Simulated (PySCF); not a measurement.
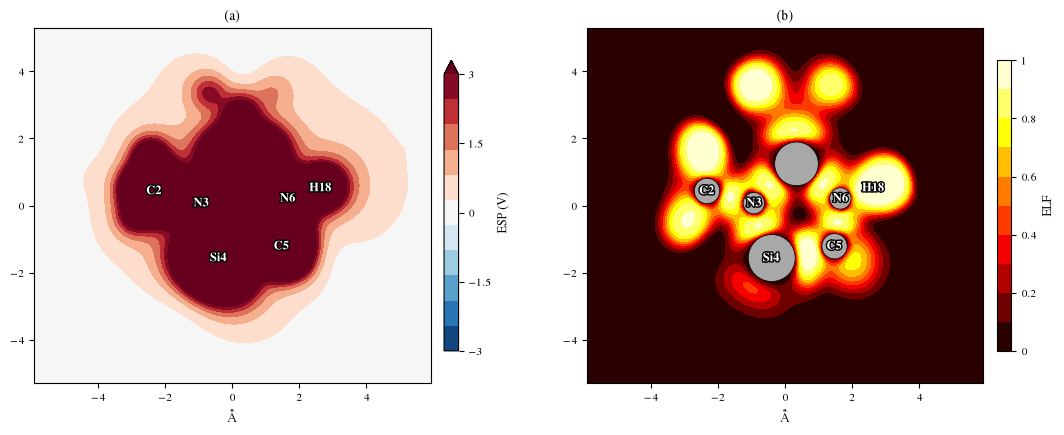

C₄H₁₄N₂Si₂. (a) electrostatic potential; (b) ELF on the plane of atoms C2, N3 and Si4. Grey discs cover the atomic cores in the ELF map.

Geometry: GFN2-xTB.

Method: PySCF, PBE0/pcSseg-1, SCF density, gas phase, non-relativistic.

The calculation's input:

```
{"job": {"kind": "nmr", "xc": "PBE0", "basis": "pcSseg-1"}, "charge": 0, "multiplicity": 1}
C      2.332106     0.852551    -1.092122
C      1.610550     0.775787     0.250597
N      0.468548    -0.102513     0.216005
Si     0.593878    -1.798206     0.476965
C     -1.247919    -2.220720     0.240180
N     -1.969494    -0.967510     0.161776
Si    -1.103399     0.427662    -0.322408
C     -1.717855     1.969516     0.584033
H      1.652655     1.218360    -1.857331
H      3.185832     1.523156    -1.025247
H      2.679004    -0.136360    -1.381327
H      1.279554     1.777772     0.538825
H      2.309620     0.417141     1.012498
H      1.095762    -2.068001     1.829363
H      1.418285    -2.509873    -0.512911
H     -1.390608    -2.817294    -0.668644
H     -1.641055    -2.816848     1.067761
H     -2.953402    -1.070954    -0.026928
H     -1.071977     0.690477    -1.780783
H     -1.130994     2.837302     0.303267
H     -2.749353     2.179030     0.324060
H     -1.660148     1.858910     1.661523
```

Command:

```sh
OMP_NUM_THREADS=1 python probes_run.py task.json out
```

Q: Read the bonding off the picture.

A: The plane passes through C, N, Si and H nuclei. C–N (1.44 Å): the ELF peaks at about 0.90 between the atoms: localised, covalent bonding. Si–N (1.72 Å): the ELF peaks at about 0.90 between the atoms (a shared but strongly polarised pair). C–Si (1.90 Å): the ELF peaks at about 1 between the atoms: a covalent bond. N–H (1.01 Å): the ELF climbs to about 1 towards the hydrogen, as it does in any bond to H (an ordinary covalent bond to hydrogen). The potential has no marked negative region in this plane.

Timing: the PBE0/pcSseg-1 NMR shielding run behind this (22 atoms in its input) needed 62 s of wall time on one thread of Arm Neoverse V1, with a peak memory of 1 GiB. The host was shared with other jobs.
